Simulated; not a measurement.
# Photoemission of C(111) with SH on 25 % of the top atoms and H on the rest

What would XPS and angle-resolved spectra of C(111) with SH on 25 % of the top atoms and H on the rest look like?

Main program and level: unnamed code; DFT, PBE, plane-wave PAW, scalar-relativistic; PAW set soft_1.

## Step 1: Set-up

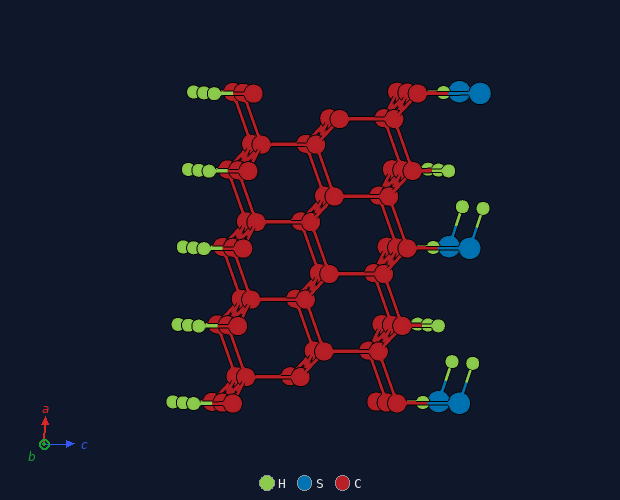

Start, viewed from the side, with the c axis across the page; hydrogen green, sulfur blue, carbon red. 2×1×1 cells are drawn. Some periodic images of atoms are drawn too.

The cell holds 33 atoms: 8 H, 1 S and 24 C. Its edges and angles: a = 5.044 Å, b = 5.044 Å, c = 21.804 Å, α = 90.0°, β = 90.0°, γ = 60.0°. It derives from C. How the cell was made: terminated face; group: SH; share of top atoms: 0.25; rest: H; oxygen in back bonds: 0; lower face: H. Regions: ad, 5 atoms (1 S and 4 H); L1, 4 atoms (4 C); L2, 4 atoms (4 C); L3, 4 atoms (4 C); mid, 4 atoms (4 C); rest, 12 atoms (8 C and 4 H). Vacuum lies along c.

## Step 2: Relaxing the atoms

The cut or typed positions aren't at rest, and spectra shift with geometry, so the relaxation comes first. 12 atoms are held to stand for the bulk. A dipole correction cancels the field between unlike faces.

Contents of input.yaml:

```yaml
crystal:
  lattice:
    - [5.044499777, 0.0, 0.0]
    - [2.5222498885, 4.3686649563, 0.0]
    - [0.0, 0.0, 21.8036689229]
  atoms:
    - { symbol: H, position: [0.257706424, 0.0, 0.678953115] }
    - { symbol: S, position: [0.0, 0.0, 0.665193962] }
    - { symbol: H, position: [0.5, 0.0, 0.63125472] }
    - { symbol: H, position: [0.0, 0.5, 0.63125472] }
    - { symbol: H, position: [0.5, 0.5, 0.63125472] }
    - { symbol: C, position: [0.0, 0.0, 0.584473602] }
    - { symbol: C, position: [0.5, 0.0, 0.584473602] }
    - { symbol: C, position: [0.0, 0.5, 0.584473602] }
    - { symbol: C, position: [0.5, 0.5, 0.584473602] }
    - { symbol: C, position: [0.833333333, 0.333333333, 0.560860508] }
    - { symbol: C, position: [0.333333333, 0.333333333, 0.560860508] }
    - { symbol: C, position: [0.833333333, 0.833333333, 0.560860508] }
    - { symbol: C, position: [0.333333333, 0.833333333, 0.560860508] }
    - { symbol: C, position: [0.833333333, 0.333333333, 0.490021223] }
    - { symbol: C, position: [0.333333333, 0.333333333, 0.490021223] }
    - { symbol: C, position: [0.833333333, 0.833333333, 0.490021223] }
    - { symbol: C, position: [0.333333333, 0.833333333, 0.490021223] }
    - { symbol: C, position: [0.166666667, 0.166666667, 0.466408128] }
    - { symbol: C, position: [0.666666667, 0.166666667, 0.466408128] }
    - { symbol: C, position: [0.166666667, 0.666666667, 0.466408128] }
    - { symbol: C, position: [0.666666667, 0.666666667, 0.466408128] }
    - { symbol: C, position: [0.166666667, 0.166666667, 0.395568844] }
    - { symbol: C, position: [0.666666667, 0.166666667, 0.395568844] }
    - { symbol: C, position: [0.166666667, 0.666666667, 0.395568844] }
    - { symbol: C, position: [0.666666667, 0.666666667, 0.395568844] }
    - { symbol: C, position: [0.0, 0.0, 0.371955749] }
    - { symbol: C, position: [0.5, 0.0, 0.371955749] }
    - { symbol: C, position: [0.0, 0.5, 0.371955749] }
    - { symbol: C, position: [0.5, 0.5, 0.371955749] }
    - { symbol: H, position: [0.0, 0.0, 0.321046885] }
    - { symbol: H, position: [0.5, 0.0, 0.321046885] }
    - { symbol: H, position: [0.0, 0.5, 0.321046885] }
    - { symbol: H, position: [0.5, 0.5, 0.321046885] }
kpoints:
  mp_grid: { grid: [6, 6, 1] }
scf:
  occupations: { method: fermi_dirac, width: 0.02 }
  n_extra_bands: 23
hamiltonian:
  xc: pbe
  pseudopotentials: { kind: paw, paw: { folder: soft_1 } }
output:
  forces: true
  write_potential: true
  volumetric_format: []
efield:
  axis: 3
  dipole_correction: true
relax:
  f_tol: 0.03
  max_steps: 70
  constraints: [{ sites: [21, 22, 23, 24, 25, 26, 27, 28, 29, 30, 31, 32] }]
```

The run is started by

```sh
$ dft run input.yaml --threads 4 --pin off --max-ram 11264MiB --backend cpu --events-out ev --progress --plain --runs-dir out
```

Numbers of over 12 decimals in the logs are rounded to 6 here.

The program printed:

```text
scf.n_extra_bands = 23 over 55 filled bands (N_el = 110.0): the run solves 78 bands
Engine: dft, x86_64-unknown-linux-gnu
Pseudopotentials: kind: paw
Pseudopotential: H, paw, valence charge 1, recommended cutoff 420 eV (normal), soft_1/H.paw
Pseudopotential: S, paw, valence charge 6, recommended cutoff 420 eV (normal), soft_1/S.paw
Pseudopotential: C, paw, valence charge 4, recommended cutoff 420 eV (normal), soft_1/C.paw
Functional definition: PBE
  parameter kappa = 0.804
  parameter beta = 0.066725
  exchange = pbe_x(kappa = kappa, mu = beta*pi^2/3)
  correlation = pbe_c(beta = beta)
Crystal: 33 atoms, lattice volume = 480.503 Å³
Basis set: ecut = 420 eV, 9499 PW (Γ), exchange–correlation on 72×72×300 points (8 copies of the dense FFT grid, shifted against one another)
Bands: 78, of which v1, the nominal top of the filled ones, is band 55 counted from 1 (54 counted from 0)
Symmetry: 1 space group operations
Space group: P1 (ITA 1), of the structure as read, at distance tolerance 7.8e-5 Å
k-points: 20 of 36 (time reversal used)
Non-local potential: H, projectors of the file, l = 0: 2, l = 1: 1
Non-local potential: S, projectors of the file, l = 0: 2, l = 1: 2, l = 2: 1
Non-local potential: C, projectors of the file, l = 0: 2, l = 1: 2, l = 2: 1
PAW form: soft (Blöchl's): semilocal exchange-correlation on the pseudo side does not see the compensation charge
PAW one-centre angular grid: H, 110 points (default); XC on 64 Gauss nodes
PAW one-centre angular grid: S, 110 points (default); XC on 64 Gauss nodes
PAW one-centre angular grid: C, 110 points (default); XC on 64 Gauss nodes
Initial density: superposition of atomic densities (neutral atoms: chi_scale 0, normalization atom)
Initial wavefunctions: pseudopotential atomic-orbital guess
Functional: x = pbe(κ = 0.804, μ = 0.219515), c = pbe(β = 0.066725)
SCF iter   1: F=—  HF=-7061.355475 eV  |F-HF|=—  |Δ(HF+E_count)|=         —  Δρ=8.80e-2  dr2=3.42e1  ethr=3.10e-3  p=0.000 e·Å  D=1.33e-8 V/Å  ΔV_dip=-0.00 eV  dr2_dipole=2.56e-4  V_vac-E_F(+/−)=6.17/6.17 eV  ⟨swp⟩=9.9  Hψ=10280  notcnv=0  defer=122
efield: sawtooth ramp at fractional position 0.9500 (placed from the atoms, in the widest stretch of the axis that holds none; the zero of the levels goes with the place), width 0.1000; the density the first Hamiltonian is built on has a dipole p = 0.000 e·Å; the dipole correction subtracts the counter field D = 1.33e-8 V/Å, which shifts the + side's vacuum level by -0.00 eV against the − side's; the planar-averaged density in the ramp window peaks in size at 2.4e-6 e/Å³
preconditioner: auto → Resta (q_TF=auto, 2.134 Å⁻¹)  ε∞=2.2  [insulator: Δε(μ)=4.223 eV  Ē_g=16.237 eV  σ=0.020 eV  W_gap=1.00  n_scr=80 (ndim 8)  ℏωp=17.8 eV  f_vac=0.540  D(μ)=0.00/eV (n_scr^D=0)  ε∞_Penn≈2.2  vacuum switching on, ρ_ref=1.9e-2 e/Å³]
SCF iter   2: F=—  HF=-7051.387532 eV  |F-HF|=—  |Δ(HF+E_count)|=    9.97e0  Δρ=4.16e-2  dr2=5.98e0  ethr=3.10e-3  p=-0.016 e·Å  D=-5.86e-3 V/Å  ΔV_dip=0.13 eV  dr2_dipole=9.41e-3  V_vac-E_F(+/−)=3.77/3.64 eV  ⟨swp⟩=6.5  Hψ=3431  notcnv=0  defer=352
SCF iter   3: F=—  HF=-7049.677884 eV  |F-HF|=—  |Δ(HF+E_count)|=    1.71e0  Δρ=7.73e-3  dr2=3.24e-1  ethr=3.10e-3  p=-0.160 e·Å  D=-6.04e-2 V/Å  ΔV_dip=1.32 eV  dr2_dipole=1.21e-2  V_vac-E_F(+/−)=3.68/2.37 eV  ⟨swp⟩=7.5  Hψ=3921  notcnv=0  defer=355
SCF iter   4: F=—  HF=-7049.649106 eV  |F-HF|=—  |Δ(HF+E_count)|=   2.88e-2  Δρ=2.35e-3  dr2=2.57e-2  ethr=2.95e-4  p=-0.089 e·Å  D=-3.35e-2 V/Å  ΔV_dip=0.73 eV  dr2_dipole=3.11e-3  V_vac-E_F(+/−)=2.93/2.20 eV  ⟨swp⟩=9.2  Hψ=3689  notcnv=0  defer=361
SCF iter   5: F=—  HF=-7049.653340 eV  |F-HF|=—  |Δ(HF+E_count)|=   4.23e-3  Δρ=8.54e-4  dr2=3.23e-3  ethr=2.33e-5  p=-0.125 e·Å  D=-4.70e-2 V/Å  ΔV_dip=1.02 eV  dr2_dipole=6.49e-4  V_vac-E_F(+/−)=3.22/2.20 eV  ⟨swp⟩=7.5  Hψ=3065  notcnv=0  defer=361
SCF iter   6: F=—  HF=-7049.654115 eV  |F-HF|=—  |Δ(HF+E_count)|=   7.75e-4  Δρ=2.74e-4  dr2=3.52e-4  ethr=2.94e-6  p=-0.111 e·Å  D=-4.17e-2 V/Å  ΔV_dip=0.91 eV  dr2_dipole=6.19e-5  V_vac-E_F(+/−)=3.15/2.24 eV  ⟨swp⟩=4.8  Hψ=2913  notcnv=0  defer=351
SCF iter   7: F=—  HF=-7049.654320 eV  |F-HF|=—  |Δ(HF+E_count)|=   2.05e-4  Δρ=8.83e-5  dr2=3.15e-5  ethr=3.20e-7  p=-0.115 e·Å  D=-4.32e-2 V/Å  ΔV_dip=0.94 eV  dr2_dipole=3.81e-6  V_vac-E_F(+/−)=3.17/2.23 eV  ⟨swp⟩=3.0  Hψ=2609  notcnv=0  defer=349
SCF iter   8: F=-7049.654346 eV  HF=-7049.654345 eV  |F-HF|=8.42e-7  |Δ(HF+E_count)|=   2.45e-5  Δρ=2.85e-5  dr2=3.11e-6  ethr=2.05e-8  p=-0.114 e·Å  D=-4.29e-2 V/Å  ΔV_dip=0.93 eV  dr2_dipole=9.18e-8  V_vac-E_F(+/−)=3.16/2.23 eV  ⟨swp⟩=13.0  Hψ=15715  notcnv=0
SCF 1 converged in 8 iterations: F = -7049.654346 eV  dr2 = 3.11e-6
  greatest PAW one-centre occupation: 0.856 electrons in one spin orbital (limit 2), on the S atom at site 1 (counted from 0), in its partial waves of l = 0
relax step   1: F+E_penalty+E_count = -7049.65434583 eV  Δ(F+E_penalty+E_count) = +0.000e0 eV  max|allowed force component| = 4.080e0 eV/Å  Δτ_max = 0.0000 Å  (8 SCF iters, dr2 threshold 2.25e-5 eV, accepted)
Initial density: handed on by an earlier stage of this run
Initial wavefunctions: those handed on with the density
iter 1 solved again at ethr=1.70e-4 eV; its pass at ethr=3.10e-3 eV (dr2=1.87e-1 eV) is discarded
SCF iter   1: F=—  HF=-7050.189963 eV  |F-HF|=—  |Δ(HF+E_count)|=         —  Δρ=8.66e-3  dr2=1.81e-1  ethr=1.70e-4  p=-0.114 e·Å  D=-4.29e-2 V/Å  ΔV_dip=0.93 eV  dr2_dipole=3.20e-4  V_vac-E_F(+/−)=3.17/2.23 eV  ⟨swp⟩=4.7  Hψ=7399  notcnv=0  defer=358
efield: sawtooth ramp at fractional position 0.9500 (handed on by an earlier solve), width 0.1000; the density the first Hamiltonian is built on has a dipole p = -0.114 e·Å; the dipole correction subtracts the counter field D = -4.29e-2 V/Å, which shifts the + side's vacuum level by +0.93 eV against the − side's; the planar-averaged density in the ramp window peaks in size at 3.0e-6 e/Å³
preconditioner: auto → Resta (q_TF=auto, 2.134 Å⁻¹)  ε∞=2.4  [insulator: Δε(μ)=2.858 eV  Ē_g=15.100 eV  σ=0.020 eV  W_gap=1.00  n_scr=80 (ndim 8)  ℏωp=17.8 eV  f_vac=0.560  D(μ)=0.00/eV (n_scr^D=0)  ε∞_Penn≈2.4  vacuum switching on, ρ_ref=1.7e-2 e/Å³]
SCF iter   2: F=—  HF=-7050.161780 eV  |F-HF|=—  |Δ(HF+E_count)|=   2.82e-2  Δρ=4.27e-3  dr2=3.71e-2  ethr=1.65e-4  p=-0.104 e·Å  D=-3.93e-2 V/Å  ΔV_dip=0.86 eV  dr2_dipole=1.55e-4  V_vac-E_F(+/−)=3.10/2.25 eV  ⟨swp⟩=4.0  Hψ=2050  notcnv=0  defer=353
[...]
preconditioner: auto → Resta (q_TF=auto, 2.134 Å⁻¹)  ε∞=2.4  [insulator: Δε(μ)=2.871 eV  Ē_g=14.803 eV  σ=0.020 eV  W_gap=1.00  n_scr=80 (ndim 8)  ℏωp=17.8 eV  f_vac=0.556  D(μ)=0.00/eV (n_scr^D=0)  ε∞_Penn≈2.4  vacuum switching on, ρ_ref=1.6e-2 e/Å³]
SCF iter   2: F=-7050.272346 eV  HF=-7050.272346 eV  |F-HF|=1.03e-9  |Δ(HF+E_count)|=   1.80e-5  Δρ=3.02e-6  dr2=3.11e-8  ethr=9.09e-11  p=-0.133 e·Å  D=-5.02e-2 V/Å  ΔV_dip=1.09 eV  dr2_dipole=2.90e-9  V_vac-E_F(+/−)=3.35/2.25 eV  ⟨swp⟩=8.8  Hψ=11724  notcnv=0
SCF 16 converged in 2 iterations: F = -7050.272346 eV  dr2 = 3.11e-8
relax step  16: F+E_penalty+E_count = -7050.27234570 eV  Δ(F+E_penalty+E_count) = -8.673e-8 eV  max|allowed force component| = 1.861e-2 eV/Å  Δτ_max = 0.0000 Å  (2 SCF iters, accepted)
NSCF: frozen V_eff on 20 k-points
the search or the solves at the SCF's close may have found levels that the self-consistency loop had missed (the run counts none). By its estimate they hold under 1e-12 electrons; where the run keeps them, the occupations were computed again with them
the band table was solved once a step of the walk had ended and its energy, with any forces and stress, was formed, with the checks that follow a solve (12308 applications of the Hamiltonian). They found nothing against the state; the energy, forces and stress were not computed again (output.eigenvalues in the input reference)
WARN: The output density's exchange-correlation potential varies sharply where the density is thin. Do not read a vacuum level from v_tot or v_xc, or from such a field of the output density. On a cell that repeats whose density bears no net charge and no dipole along the vacuum's axis use v_es (v_loc + v_h of the components); under efield.dipole_correction with no amplitude use v_es + v_field, which holds any externa [...]
SCF converged after 2 iterations
Free energy (F): -7050.272346 eV
Harris-Foulkes:  -7050.272346 eV  (|F-HF|=1.03e-9)
Internal energy: -7050.272346 eV  (E = F + TS)
E sigma→0 (E₀):  -7050.272346 eV
Fermi energy:    2.758868 eV
Dipole field:    D = -0.050222 V/Å  (p = -0.133360 e·Å, saw-weighted, corrected)
Work function:   Φ+ = 3.3491 eV   Φ− = 2.2541 eV
Levels:          The Fermi level and band energies are counted from a zero that moves with the ramp; work functions are not
--- Per-component energies (eV) ---
  E_band       = -755.263152
  E_kinetic    = 2367.269274
  E_local      = -81571.705849  (includes V_loc(G=0)·N_el)
  E_nonlocal   = 590.500833
  E_hartree    = 39823.436117
  E_xc         = -1303.644033
  E_vxc        = -1586.266445  (∫ρ·V_xc dr)
  E_paw        = -3012.729562  (= ΣΔE_a)
  E_vpaw       = -200.645031  (= ΣTr[D̂ρ^β])
  E_aug_tail   = -0.007836  (compensation charges beyond the density's cutoff)
  E_efield     = 0.003349  (sawtooth field / dipole correction)
  E_vefield    = -1.293564  (∫n·V_field dr)
  E_ewald      = 36056.605362
  E_smearing   = -0.000000  (= −TS)
  E_closure    = -0.000000  (closes the sum)
  Σ components = -7050.272346   (vs F -7050.272346, Δ=0.00e0)
--- Forces (eV/Å), atoms counted from 1 ---
  atom   1  H     -0.00042727     0.00006957     0.00272703
  atom   2  S     -0.00069984    -0.00150887    -0.00298652
  atom   3  H     -0.00129614     0.00072624    -0.00100972
  atom   4  H      0.00032239    -0.00023755     0.00057339
  atom   5  H     -0.00049697    -0.00016116     0.00100584
  atom   6  C     -0.00572692     0.00611925    -0.00592348
  atom   7  C      0.00800773    -0.01138638    -0.00253149
  atom   8  C     -0.01092486     0.00242790     0.00471812
  atom   9  C      0.00448974     0.00209197     0.00975152
  atom  10  C      0.00401621    -0.00632497    -0.00962426
  atom  11  C     -0.00283861     0.00595161    -0.00472934
  atom  12  C      0.01861329    -0.00089687     0.01391112
  atom  13  C     -0.01244801     0.00577884    -0.00463805
  atom  14  C      0.00130921     0.00473904    -0.01019427
  atom  15  C     -0.00048158    -0.00808857    -0.00345582
  atom  16  C     -0.00837120     0.00277716     0.00677457
  atom  17  C      0.01044422     0.00226887    -0.00153440
  atom  18  C     -0.00080067    -0.00038917     0.00338441
  atom  19  C      0.00048932     0.00069251     0.00063919
  atom  20  C      0.00138082     0.00165229     0.00503481
  atom  21  C      0.00164883     0.00271645    -0.00293394
  atom  22  C     -0.01879213    -0.03875489    -0.91503927
  atom  23  C      0.02101378    -0.01197530    -0.94606741
  atom  24  C      0.02352086     0.03092003    -0.91907221
  atom  25  C     -0.03150857     0.01185849    -0.78021312
  atom  26  C     -0.00051526     0.00047327     0.74483265
  atom  27  C      0.00021264     0.00344035     0.78302322
  atom  28  C      0.00321839    -0.00210597     0.80919126
  atom  29  C     -0.00266776    -0.00206088     0.78045037
  atom  30  H      0.00024466    -0.00045030     0.10861140
  atom  31  H     -0.00005137    -0.00361911     0.11097506
  atom  32  H     -0.00348354     0.00182844     0.11372089
  atom  33  H      0.00266076     0.00150368     0.11076538
  max |Σ_I F_I| component: 1.37e-4 eV/Å
--- Band table (eV; the first three rows and the last of 20) ---
  k-point 0: bands = [... 51 lower, 0.2557, 0.3119, 1.3094, 1.3186, 4.1893, 4.7375, 5.2873, 5.7408, ... 19 higher]
  k-point 1: bands = [... 51 lower, -0.0600, 0.1283, 0.6176, 1.0529, 4.3613, 4.9140, 5.2981, 5.9222, ... 19 higher]
  k-point 2: bands = [... 51 lower, -0.7958, -0.3566, 0.2825, 0.4146, 4.8556, 5.2048, 5.3759, 6.4087, ... 19 higher]
  k-point 19: bands = [... 51 lower, -0.6449, -0.4041, -0.3462, 0.3244, 5.1917, 5.5446, 5.6231, 5.6445, ... 19 higher]
--- Relaxed structure (16 steps of the walk, 15 accepted, 0 SCFs on fresh bases) ---
  F+E_penalty+E_count = -7050.27234570 eV   max|allowed force component| = 1.861e-2 eV/Å
  atoms:
    - { symbol: H, position: [0.274580, -0.137991, 0.684944] }
    - { symbol: S, position: [-0.027629, 0.013836, 0.672174] }
    - { symbol: H, position: [0.504222, 0.00199558, 0.633893] }
    - { symbol: H, position: [-5.112875391344307e-6, 0.500068, 0.633840] }
    - { symbol: H, position: [0.504143, 0.493676, 0.633885] }
    - { symbol: C, position: [-0.000453113, 0.000109411, 0.585238] }
    - { symbol: C, position: [0.500610, 0.000389131, 0.583351] }
    - { symbol: C, position: [0.000431569, 0.499758, 0.583349] }
    - { symbol: C, position: [0.500698, 0.498809, 0.583342] }
    - { symbol: C, position: [0.833781, 0.333449, 0.561370] }
    - { symbol: C, position: [0.333345, 0.333258, 0.560703] }
    - { symbol: C, position: [0.833667, 0.832656, 0.561328] }
    - { symbol: C, position: [0.333803, 0.833016, 0.562094] }
    - { symbol: C, position: [0.833982, 0.331981, 0.490093] }
    - { symbol: C, position: [0.333487, 0.333221, 0.489860] }
    - { symbol: C, position: [0.833976, 0.833883, 0.490060] }
    - { symbol: C, position: [0.331849, 0.833983, 0.490303] }
    - { symbol: C, position: [0.166653, 0.166556, 0.466429] }
    - { symbol: C, position: [0.666786, 0.166554, 0.466344] }
    - { symbol: C, position: [0.166645, 0.666679, 0.466420] }
    - { symbol: C, position: [0.666585, 0.666619, 0.466808] }
    - { symbol: C, position: [0.166667, 0.166667, 0.395568844] }
    - { symbol: C, position: [0.666666667, 0.166667, 0.395568844] }
    - { symbol: C, position: [0.166667, 0.666666667, 0.395568844] }
    - { symbol: C, position: [0.666667, 0.666666667, 0.395568844] }
    - { symbol: C, position: [0.0, 0.0, 0.371956] }
    - { symbol: C, position: [0.5, 0.0, 0.371956] }
    - { symbol: C, position: [2.7755575615628914e-17, 0.500000, 0.371956] }
    - { symbol: C, position: [0.5, 0.500000, 0.371956] }
    - { symbol: H, position: [0.0, 0.0, 0.321046885] }
    - { symbol: H, position: [0.5, 0.0, 0.321046885] }
    - { symbol: H, position: [2.7755575615628914e-17, 0.500000, 0.321046885] }
    - { symbol: H, position: [0.5, 0.500000, 0.321046885] }
```

The job ended after 8.5 min (4 threads of Intel Xeon at 2.50GHz (Skylake/Cascade Lake), shared host; peak memory 1.4 GiB; 27 min of CPU time).

Step by step:

| step | energy less that of the first step (eV) | largest force component (eV/Å) |
| --- | --- | --- |
| 1 | 0.0000 | 4.0799 |
| 2 | -0.5056 | 1.2392 |
| 3 | -0.5925 | 0.6972 |
| 4 | -0.5963 | 0.2905 |
| 5 | -0.6089 | 0.1359 |
| 6 | -0.6104 | 0.1187 |
| 7 | -0.6110 | 0.1327 |
| 8 | -0.6124 | 0.1726 |
| 9 | -0.6148 | 0.1252 |
| 10 | -0.6078 | 0.5909 |
| 11 | -0.6162 | 0.0601 |
| 12 | -0.6170 | 0.0461 |
| 13 | -0.6176 | 0.0276 |
| 14 | -0.6178 | 0.0833 |
| 15 | -0.6180 | 0.0187 |
| 16 | -0.6180 | 0.0186 |

Relaxation step 10 was tried and not accepted.

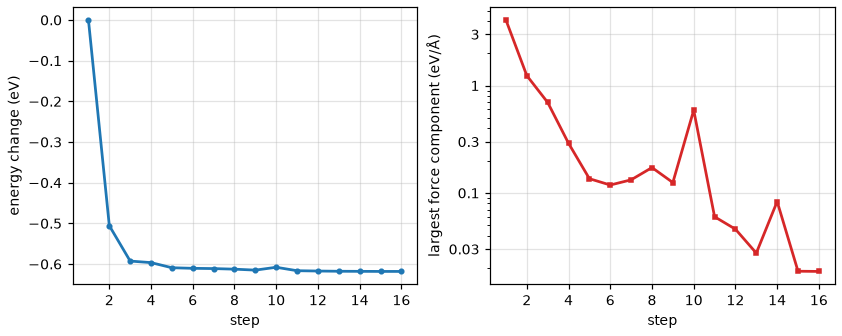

Energy and largest force along the relaxation.

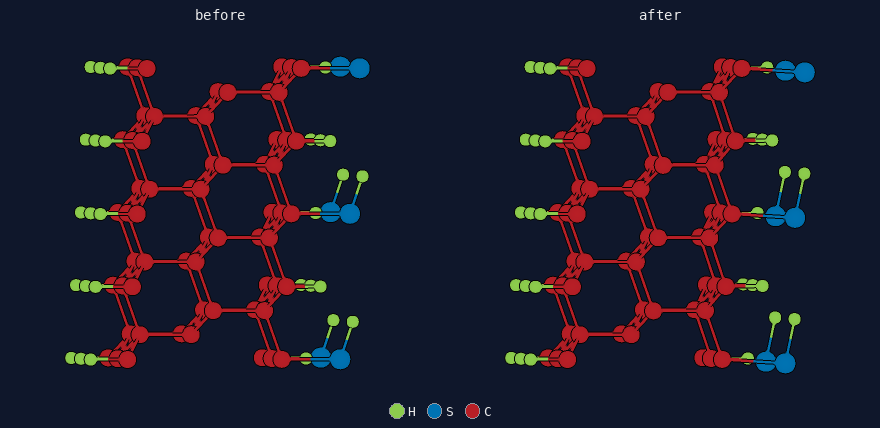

The structure before and after the relaxation, drawn at the same scale.

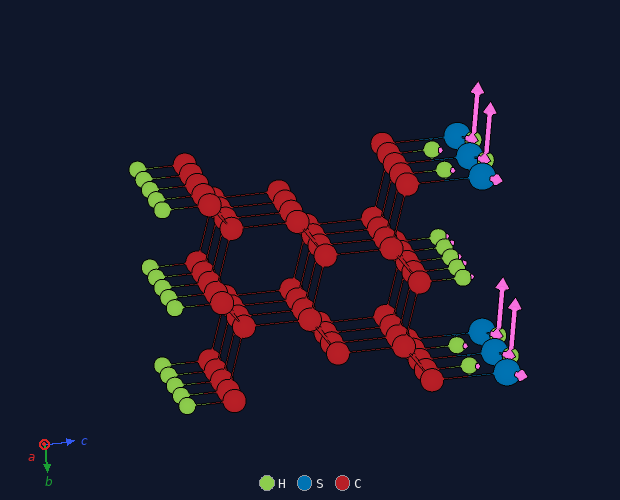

Displacements in the relaxation, exaggerated; the longest in the cell stands for 0.67 Å. 2×1×1 cells are drawn. Some periodic images of atoms are drawn too.

The atoms that moved most (Å):

| atom | dx | dy | dz | length |
| --- | --- | --- | --- | --- |
| H1 | -0.263 | -0.603 | 0.131 | 0.671 |
| S2 | -0.104 | 0.060 | 0.152 | 0.194 |
| H3 | 0.026 | 0.009 | 0.058 | 0.064 |
| H5 | 0.005 | -0.028 | 0.057 | 0.064 |
| H4 | 0.000 | 0.000 | 0.056 | 0.056 |
| C13 | 0.002 | -0.001 | 0.027 | 0.027 |
| C9 | 0.001 | -0.005 | -0.025 | 0.025 |
| C7 | 0.004 | 0.002 | -0.024 | 0.025 |

This step gave:

- free energy: -7050.2723 eV
- Fermi energy: 2.759 eV
- symmetry operations: 1
- gap on the k-mesh: 2.871 eV
- ionisation potential, upper face: 4.789 eV
- upper vacuum level less the lowest empty level (Kohn–Sham affinity): 1.918 eV
- ionisation potential, lower face: 3.695 eV

The relaxation ends 19 meV an atom lower, with a largest force component of 0.019 eV/Å on the free atoms.

(Continued in part 2 of 4.)

[Logs are printed without paths, hosts, clocks, repeated set-up lines and the standing remarks that a program may print on its own settings, such as how far it seeks lower states.]

[Hosts, paths, dates, database ids (printed as entryN), source tags and the programs' standing remarks are cut or masked in the printed files.]

[Maps of the electrostatic potential energy from the program leave out the sawtooth potential of an applied field or a dipole correction, so their vacuum need not be flat; work functions include it.]
